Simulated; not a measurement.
# Pair distributions of SiO₂ glass

A SiO₂ glass at 2.29 g/cm³. The cell comes from a melt at 5000 K, run with the pair potential of Pedone and co-workers (2006) and cooled to 300 K at 50 K/ps. After that cell and atoms were relaxed with PBE, which took the density from 2.20 to 2.29 g/cm³. g(r) compares the number of pairs at each distance with that of a uniform spread of atoms; distances are smeared by 0.05 Å.

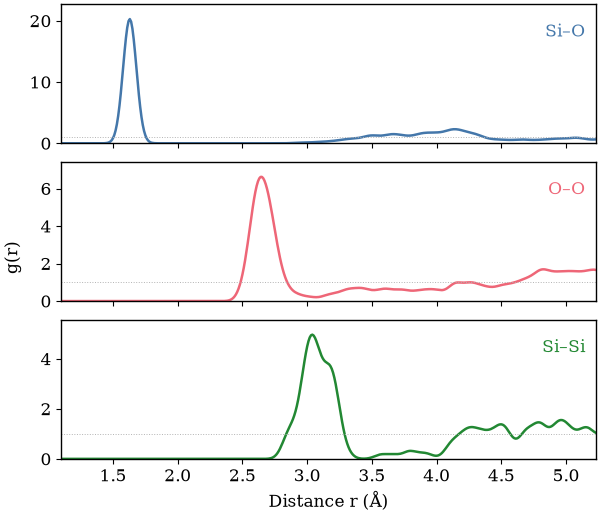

## Read from the plot

1. Whose first peak comes first?
2. How many O neighbours has a Si atom, and does the number depend on a cutoff?

## Answers

1. Si–O, at 1.63 Å.
2. The Si–O bonds average 1.63 Å, with a spread of 0.01 Å, and no Si–O pair lies between 1.67 and 2.93 Å, so neighbours can be counted without a choice of cutoff: every Si atom has four.

Unless a measurement is named, the values are calculated.

Run time: 88 s on 4 threads of Arm Neoverse V1, shared host (cell relaxation, PBE, SiO2, 84 atoms, k-mesh 1×1×1, cutoff 420 eV).
